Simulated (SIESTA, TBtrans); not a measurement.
# Green-function transport: 1 layer of Pt in Cu(111), on the host's in-plane sites, first of a series

How does the conductance change along a series of junctions, the first being 1 layer of Pt in Cu(111), on the host's in-plane sites? The current runs along the third cell vector; the first and last atoms are layers of the leads.

Method: LDA, numerical atomic orbitals (SZP), PseudoDojo norm-conserving files converted to PSML; Green functions with half-infinite leads, in the first sound run; inputs show where later runs differ, in SIESTA 5.4.2 and TBtrans 5.4.2.

## Step 1: The structure

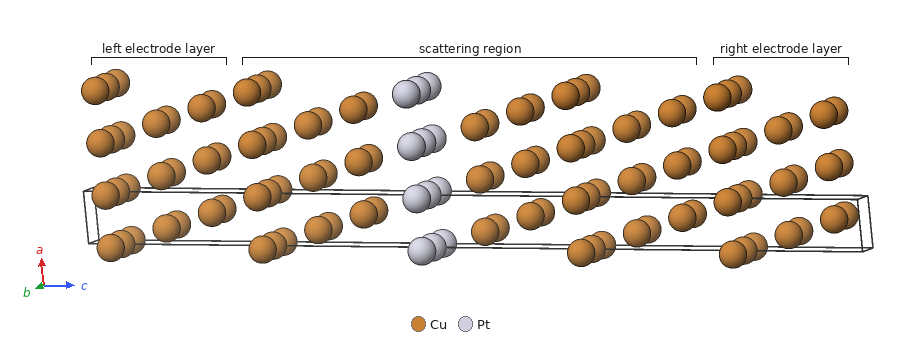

The cell as given, from the side, with the c axis across the page (copper orange, platinum light grey). 3×2×1 cells are drawn. Some periodic images of atoms are drawn too.

The cell holds 15 atoms: 14 Cu and 1 Pt. Cell: a = 2.574 Å, b = 2.574 Å, c = 32.148 Å, α = 90.0°, β = 90.0°, γ = 60.0°. Regions: left electrode layer, 3 atoms (3 Cu); scattering region, 9 atoms (8 Cu and 1 Pt); right electrode layer, 3 atoms (3 Cu). The structure's axis is c.

As a file:

```xyz
15
Lattice="2.5739 0.0000 0.0000 1.2869 2.2290 0.0000 0.0000 0.0000 32.1483" Properties=species:S:1:pos:R:3 pbc="T T T"
Cu    0.0000    0.0000    1.0508
Cu    1.2869    0.7430    3.1523
Cu    2.5739    1.4860    5.2539
Cu    0.0000    0.0000    7.3554
Cu    1.2869    0.7430    9.4570
Cu    2.5739    1.4860   11.5586
Pt    0.0000    0.0000   13.9726
Cu    1.2869    0.7430   16.3866
Cu    2.5739    1.4860   18.4882
Cu    0.0000    0.0000   20.5897
Cu    1.2869    0.7430   22.6913
Cu    2.5739    1.4860   24.7928
Cu    0.0000    0.0000   26.8944
Cu    1.2869    0.7430   28.9960
Cu    2.5739    1.4860   31.0975
```

## Step 2: The electrode

First the electrode alone: a periodic run of one principal layer, saved for the self-energies. Its Fermi level is the reference for all that follows.

ELEC.fdf

```
SystemLabel ELEC
NumberOfAtoms 3
NumberOfSpecies 2
%block ChemicalSpeciesLabel
  1 29 Cu
  2 78 Pt
%endblock ChemicalSpeciesLabel
LatticeConstant 1.0 Ang
%block LatticeVectors
  2.573869 0.000000 0.000000
  1.286934 2.229036 0.000000
  0.000000 0.000000 6.304665
%endblock LatticeVectors
AtomicCoordinatesFormat Ang
%block AtomicCoordinatesAndAtomicSpecies
  0.000000 0.000000 1.050777 1
  1.286934 0.743012 3.152332 1
  2.573869 1.486024 5.253887 1
%endblock AtomicCoordinatesAndAtomicSpecies
XC.Functional LDA
XC.Authors PW92
PAO.BasisSize SZP
PAO.EnergyShift 0.01 Ry
PAO.SplitNorm 0.15
Mesh.Cutoff 300 Ry
ElectronicTemperature 300 K
Spin non-polarized
MaxSCFIterations 200
SCF.MustConverge true
SCF.DM.Tolerance 0.0001
SCF.H.Tolerance 0.001 eV
SCF.Mixer.Method Pulay
SCF.Mixer.Weight 0.05
SCF.Mixer.History 10
WriteMullikenPop 1
%block kgrid.MonkhorstPack
  10 0 0 0.0
  0 10 0 0.0
  0 0 16 0.0
%endblock kgrid.MonkhorstPack
Diag.ParallelOverK true
TS.HS.Save true
TS.DE.Save true
```

On the command line:

```
$ OMP_NUM_THREADS=1 mpirun -n 4 siesta ELEC.fdf > s0.lead.out
```

What it wrote:

```text
[set-up: chosen lines alone; mixer, timer, moment and ruler lines and repeats of a warning are left out throughout]
                           *  WELCOME TO SIESTA  *
reinit: Reading from file ELEC.fdf
reinit: System Label: ELEC
Semicore shell(s) with  8 electrons included in the valence for Cu
Semicore shell(s) with  8 electrons included in the valence for Pt
%block PAO.Basis                 # Define Basis set
# WARNING: This information might be incomplete!
Cu                    5                    # Species label, number of l-shells
 n=3   0   1                         # n, l, Nzeta
   2.156
   1.000
 n=4   0   1                         # n, l, Nzeta
   6.229
   1.000
 n=3   1   1                         # n, l, Nzeta
   2.393
   1.000
 n=4   1   1                         # n, l, Nzeta
   6.229
   1.000
 n=3   2   1                         # n, l, Nzeta
   4.057
   1.000
Pt                    5                    # Species label, number of l-shells
 n=5   0   1                         # n, l, Nzeta
   2.496
   1.000
 n=6   0   1                         # n, l, Nzeta
   6.317
   1.000
 n=5   1   1                         # n, l, Nzeta
   2.949
   1.000
 n=6   1   1                         # n, l, Nzeta
   6.317
   1.000
 n=5   2   1                         # n, l, Nzeta
   4.859
   1.000
%endblock PAO.Basis
siesta: System type = bulk
initatomlists: Number of atoms, orbitals, and projectors:      3    39    54
redata: Spin configuration                          = none
redata: Mesh Cutoff                                 =   300.0000 Ry
redata: Max. number of SCF Iter                     =      200
Total number of electrons:    57.000000
siesta: k-grid: Number of k-points = 860
Attempting to read DM from file... Failed...
InitMesh: MESH = 24 x 24 x 72 = 41472
InitMesh: Mesh cutoff (required, used) =   300.000   320.398 Ry
[...]
iscf     Eharris(eV)        E_KS(eV)     FreeEng(eV)     dDmax    Ef(eV) dHmax(eV)
   scf:    1   -15389.637340   -15438.856006   -15438.863791  0.896170  3.329906 21.233965
   scf:    2   -15448.434317   -15443.732350   -15443.739823  0.119237  2.651045 18.785601
   scf:    3   -15467.792249   -15461.616651   -15461.618527  0.571895 -1.640563  0.788187
   scf:    4   -15461.622361   -15461.653084   -15461.655202  0.028047 -1.399177  0.777796
   scf:    5   -15460.886844   -15461.330005   -15461.333038  0.039247 -1.210983  2.412353
   scf:    6   -15461.816475   -15461.668794   -15461.670729  0.049683 -1.573494  0.012050
   scf:    7   -15461.668729   -15461.668769   -15461.670699  0.000410 -1.577196  0.012019
   scf:    8   -15461.668783   -15461.668776   -15461.670709  0.000125 -1.585608  0.020389
mix: Pulay -- inversion failed, > SVD [rank/size] 3 / 7
   scf:    9   -15461.668801   -15461.668793   -15461.670730  0.000331 -1.583074  0.003238
   scf:   10   -15461.668793   -15461.668793   -15461.670731  0.000026 -1.582770  0.001741
   scf:   11   -15461.668793   -15461.668793   -15461.670731  0.000007 -1.582630  0.001243
   scf:   12   -15461.668793   -15461.668793   -15461.670731  0.000031 -1.582238  0.000878
SCF Convergence by DM+H criterion
max |DM_out - DM_in|         :     0.0000306680
max |H_out - H_in|      (eV) :     0.0008783737
SCF cycle converged after 12 iterations
[...]
siesta: E_KS(eV) =           -15461.6688
[...]
Max    0.000018    constrained
[...]
siesta: Final energy (eV):
siesta:  Band Struct. =   -2126.934770
siesta:       Kinetic =    7047.090226
siesta:       Hartree =    4613.743758
siesta:         Edftu =       0.000000
siesta:       Eso     =       0.000000
siesta:    Ext. field =       0.000000
siesta:         Exch. =   -1740.060767
siesta:         Corr. =    -135.109074
siesta:     Bulk bias =       0.000000
siesta:   Exch.-corr. =   -1875.169841
siesta:  Ion-electron =  -16452.604173
siesta:       Ion-ion =   -8794.728763
siesta:       Ekinion =       0.000000
siesta: D3 dispersion =       0.000000
siesta:         Total =  -15461.668793
siesta:         Fermi =      -1.582238
[...]
WARNING: BASIS_ENTHALPY and BASIS_HARRIS_ENTHALPY files are deprecated. They will be removed in future releases.
[...]
Mulliken Atomic Populations:
Atom #   charge [q] valence [e]  Species
     1     0.000000   19.000000  Cu
     2    -0.000000   19.000000  Cu
     3    -0.000000   19.000000  Cu
--------------------
 Total    -0.000000
[...]
Job completed
Job completed
```

It took 11 s on 4 MPI ranks of Arm Neoverse N1, shared host; peak memory 0.64 GiB.

Numbers from this step:

```yaml
free_energy: -15461.6707 eV
fermi_energy: -1.582 eV
orbitals: 39
largest_coupling_past_the_next_principal_layer: 0 eV
```

SIESTA lists orbital radii in bohr. The longest on the lead's atoms, 6.23 bohr, is 3.30 Å, so two such orbitals overlap up to 6.59 Å; the nearest atoms of layers two apart are 8.54 Å apart. The projectors of the pseudopotentials let the Hamiltonian reach a little farther than the overlap.

The open system couples each principal layer to its neighbours alone. The stored Hamiltonian has no element past the next layer.

## Step 3: The junction at zero bias, 15 atoms, case layers 1

This step: LDA, numerical atomic orbitals (SZP), PseudoDojo norm-conserving files converted to PSML; periodic run of the junction (SIESTA 5.4.2).

The junction runs as a periodic cell, and its Hamiltonian is saved for the transmission.

DEV.fdf

```
SystemLabel DEV
NumberOfAtoms 15
NumberOfSpecies 2
%block ChemicalSpeciesLabel
  1 29 Cu
  2 78 Pt
%endblock ChemicalSpeciesLabel
LatticeConstant 1.0 Ang
%block LatticeVectors
  2.573869 0.000000 0.000000
  1.286934 2.229036 0.000000
  0.000000 0.000000 32.148286
%endblock LatticeVectors
AtomicCoordinatesFormat Ang
%block AtomicCoordinatesAndAtomicSpecies
  0.000000 0.000000 1.050777 1
  1.286934 0.743012 3.152332 1
  2.573869 1.486024 5.253887 1
  0.000000 0.000000 7.355442 1
  1.286934 0.743012 9.456997 1
  2.573869 1.486024 11.558552 1
  0.000000 0.000000 13.972588 2
  1.286934 0.743012 16.386624 1
  2.573869 1.486024 18.488179 1
  0.000000 0.000000 20.589734 1
  1.286934 0.743012 22.691289 1
  2.573869 1.486024 24.792844 1
  0.000000 0.000000 26.894399 1
  1.286934 0.743012 28.995954 1
  2.573869 1.486024 31.097509 1
%endblock AtomicCoordinatesAndAtomicSpecies
XC.Functional LDA
XC.Authors PW92
PAO.BasisSize SZP
PAO.EnergyShift 0.01 Ry
PAO.SplitNorm 0.15
Mesh.Cutoff 300 Ry
ElectronicTemperature 300 K
Spin non-polarized
MaxSCFIterations 200
SCF.MustConverge true
SCF.DM.Tolerance 0.0001
SCF.H.Tolerance 0.001 eV
SCF.Mixer.Method Pulay
SCF.Mixer.Weight 0.05
SCF.Mixer.History 10
WriteMullikenPop 1
%block kgrid.MonkhorstPack
  10 0 0 0.0
  0 10 0 0.0
  0 0 2 0.0
%endblock kgrid.MonkhorstPack
%block TS.Elecs
  Left
  Right
%endblock TS.Elecs
%block TS.Elec.Left
  HS ELEC.TSHS
  DM-init bulk
  chemical-potential Left
  semi-inf-direction -A3
  electrode-position 1
  bulk true
  Eta 0.0001 eV
  Out-of-core true
  tbt.Out-of-core false
%endblock TS.Elec.Left
%block TS.Elec.Right
  HS ELEC.TSHS
  DM-init bulk
  chemical-potential Right
  semi-inf-direction +A3
  electrode-position end -1
  bulk true
  Eta 0.0001 eV
  Out-of-core true
  tbt.Out-of-core false
%endblock TS.Elec.Right
%block TS.ChemPots
  Left
  Right
%endblock TS.ChemPots
%block TS.ChemPot.Left
  mu V/2
  contour.eq
    begin
      C-Left
      T-Left
    end
%endblock TS.ChemPot.Left
%block TS.Contour.C-Left
  part circle
  from -130.0 eV + V/2 to -10 kT + V/2
  points 40
  method g-legendre
%endblock TS.Contour.C-Left
%block TS.Contour.T-Left
  part tail
  from prev to inf
  points 10
  method g-fermi
%endblock TS.Contour.T-Left
%block TS.ChemPot.Right
  mu -V/2
  contour.eq
    begin
      C-Right
      T-Right
    end
%endblock TS.ChemPot.Right
%block TS.Contour.C-Right
  part circle
  from -130.0 eV - V/2 to -10 kT - V/2
  points 40
  method g-legendre
%endblock TS.Contour.C-Right
%block TS.Contour.T-Right
  part tail
  from prev to inf
  points 10
  method g-fermi
%endblock TS.Contour.T-Right
TS.Elecs.Neglect.Principal true
TS.Contours.Eq.Pole 2.5 eV
%block TS.Contours.nEq
  neq
%endblock TS.Contours.nEq
%block TS.Contour.nEq.neq
  part line
  from -|V|/2 - 5 kT to |V|/2 + 5 kT
  delta 0.02 eV
  method mid-rule
%endblock TS.Contour.nEq.neq
Diag.ParallelOverK true
SaveElectrostaticPotential true
DM.UseSaveDM true
SolutionMethod diagon
TS.HS.Save true
```

On the command line:

```
$ OMP_NUM_THREADS=1 mpirun -n 4 siesta DEV.fdf > s0.scf0.out
```

What it wrote:

```text
[set-up: chosen lines alone; mixer, timer, moment and ruler lines and repeats of a warning are left out throughout]
                           *  WELCOME TO SIESTA  *
reinit: Reading from file DEV.fdf
reinit: System Label: DEV
Semicore shell(s) with  8 electrons included in the valence for Cu
Semicore shell(s) with  8 electrons included in the valence for Pt
# WARNING: This information might be incomplete!
siesta: System type = bulk
initatomlists: Number of atoms, orbitals, and projectors:     15   195   284
redata: Spin configuration                          = none
redata: Mesh Cutoff                                 =   300.0000 Ry
redata: Max. number of SCF Iter                     =      200
Total number of electrons:   284.000000
siesta: k-grid: Number of k-points = 116
Attempting to read DM from file... Failed...
InitMesh: MESH = 24 x 24 x 360 = 207360
InitMesh: Mesh cutoff (required, used) =   300.000   320.398 Ry
[...]
iscf     Eharris(eV)        E_KS(eV)     FreeEng(eV)     dDmax    Ef(eV) dHmax(eV)
   scf:    1   -75042.872035   -75493.731940   -75493.750466  0.899641  3.212340118.333413
   scf:    2   -47539.709690   -66753.587575   -66753.613831  1.204736  4.402737**********
   scf:    3   -74755.850585   -75583.632117   -75583.654088  1.204812  2.343933 88.057432
   scf:    4   -75564.881927   -75617.747513   -75617.769421  0.113744  2.128501 39.489726
   scf:    5   -75664.661646   -75653.205090   -75653.230517  0.114771  1.476568 22.277456
   scf:    6   -75677.486726   -75672.050423   -75672.076790  0.158982  0.606723 39.572845
   scf:    7   -75715.185173   -75705.016448   -75705.029173  0.227101 -1.069549 19.180173
   scf:    8   -75704.603508   -75706.361835   -75706.374331  0.020819 -1.219341 16.512603
   scf:    9   -75709.412805   -75708.453888   -75708.463634  0.038779 -1.514190  9.773597
   scf:   10   -75709.317335   -75709.169858   -75709.179328  0.016596 -1.558318  1.446538
   scf:   11   -75707.997300   -75708.824709   -75708.834095  0.013134 -1.594021  7.649150
   scf:   12   -75709.261005   -75709.218300   -75709.228219  0.027904 -1.557997  0.993067
   scf:   13   -75705.602639   -75708.033142   -75708.044424  0.050218 -1.570821 13.443372
   scf:   14   -75708.657281   -75709.181476   -75709.190879  0.053104 -1.601717  2.801559
   scf:   15   -75709.247291   -75709.223487   -75709.232976  0.007197 -1.602392  1.319773
   scf:   16   -75709.236066   -75709.231938   -75709.241439  0.004410 -1.609690  0.430102
   scf:   17   -75709.226846   -75709.232016   -75709.241558  0.003478 -1.614619  0.527401
   scf:   18   -75709.234292   -75709.233499   -75709.243053  0.001460 -1.615970  0.187669
   scf:   19   -75709.232897   -75709.233615   -75709.243204  0.002386 -1.620381  0.204369
   scf:   20   -75709.232447   -75709.233118   -75709.242730  0.001042 -1.623388  0.362465
   scf:   21   -75709.234185   -75709.233848   -75709.243483  0.000594 -1.624857  0.109624
   scf:   22   -75709.233934   -75709.233918   -75709.243554  0.000298 -1.625013  0.017424
   scf:   23   -75709.233908   -75709.233917   -75709.243555  0.000136 -1.625219  0.025315
   scf:   24   -75709.233923   -75709.233922   -75709.243559  0.000073 -1.625629  0.004536
   scf:   25   -75709.233923   -75709.233923   -75709.243560  0.000061 -1.625773  0.002739
   scf:   26   -75709.233922   -75709.233922   -75709.243561  0.000062 -1.625864  0.001337
   scf:   27   -75709.233923   -75709.233923   -75709.243561  0.000034 -1.625886  0.000526
SCF Convergence by DM+H criterion
max |DM_out - DM_in|         :     0.0000344875
max |H_out - H_in|      (eV) :     0.0005263894
SCF cycle converged after 27 iterations
[...]
siesta: E_KS(eV) =           -75709.2339
[...]
Max    0.246975    constrained
[...]
siesta: Final energy (eV):
siesta:  Band Struct. =  -10518.394566
siesta:       Kinetic =   33905.125685
siesta:       Hartree =   23630.849320
siesta:         Edftu =       0.000000
siesta:       Eso     =       0.000000
siesta:    Ext. field =       0.000000
siesta:         Exch. =   -8712.477211
siesta:         Corr. =    -682.482050
siesta:     Bulk bias =       0.000000
siesta:   Exch.-corr. =   -9394.959261
siesta:  Ion-electron =  -82124.960708
siesta:       Ion-ion =  -41725.288959
siesta:       Ekinion =       0.000000
siesta: D3 dispersion =       0.000000
siesta:         Total =  -75709.233923
siesta:         Fermi =      -1.625886
siesta: Atomic forces (eV/Ang):
siesta:      1    0.000000    0.000000   -0.013878
siesta:      2   -0.000000    0.000000    0.006335
siesta:      3   -0.000001   -0.000001    0.024421
siesta:      4    0.000000    0.000000   -0.009834
siesta:      5    0.000001    0.000001    0.023529
siesta:      6   -0.000000    0.000000    0.246975
siesta:      7    0.000000   -0.000000   -0.002536
siesta:      8    0.000000    0.000000   -0.241493
siesta:      9   -0.000001    0.000000   -0.025890
siesta:     10   -0.000000   -0.000000    0.010819
siesta:     11    0.000001    0.000001   -0.025379
siesta:     12   -0.000000   -0.000001   -0.004478
siesta:     13    0.000000   -0.000000    0.013424
siesta:     14   -0.000000    0.000000   -0.020158
siesta:     15   -0.000001    0.000001    0.017693
siesta: ----------------------------------------
siesta:    Tot   -0.000001    0.000002   -0.000453
[...]
WARNING: BASIS_ENTHALPY and BASIS_HARRIS_ENTHALPY files are deprecated. They will be removed in future releases.
[...]
Mulliken Atomic Populations:
Atom #   charge [q] valence [e]  Species
     1     0.000119   18.999881  Cu
     2    -0.000715   19.000715  Cu
     3    -0.002974   19.002974  Cu
     4    -0.004087   19.004087  Cu
     5    -0.034925   19.034925  Cu
     6     0.050131   18.949869  Cu
     7    -0.014775   18.014775  Pt
     8     0.050141   18.949859  Cu
     9    -0.034933   19.034933  Cu
    10    -0.004077   19.004077  Cu
    11    -0.002984   19.002984  Cu
    12    -0.000706   19.000706  Cu
    13     0.000117   18.999883  Cu
    14    -0.000164   19.000164  Cu
    15    -0.000168   19.000168  Cu
--------------------
 Total     0.000000
[...]
Job completed
Job completed
```

The job ended after 70 s (4 MPI ranks; peak memory 0.77 GiB).

This step gave:

```yaml
free_energy: -75709.2436 eV
fermi_energy: -1.626 eV
orbitals: 195
lead_step: -0.006171 eV
```

This run is periodic; the leads' self-energies come in only at the next step. Counted from each run's Fermi level, the end layer's on-site energies lie 0.0062 eV from those of the bulk electrode, a small step on average.

(Continued in part 2 of 3.)

[Logs are printed without paths, hosts, clocks, repeated set-up lines and the standing remarks that a program may print on its own settings, such as how far it seeks lower states.]

[Hosts, paths, dates, database ids (printed as entryN), source tags and the programs' standing remarks are cut or masked in the printed files.]

[The hand estimate by Mott's formula is printed only where it lies within 25 % of the full integral.]
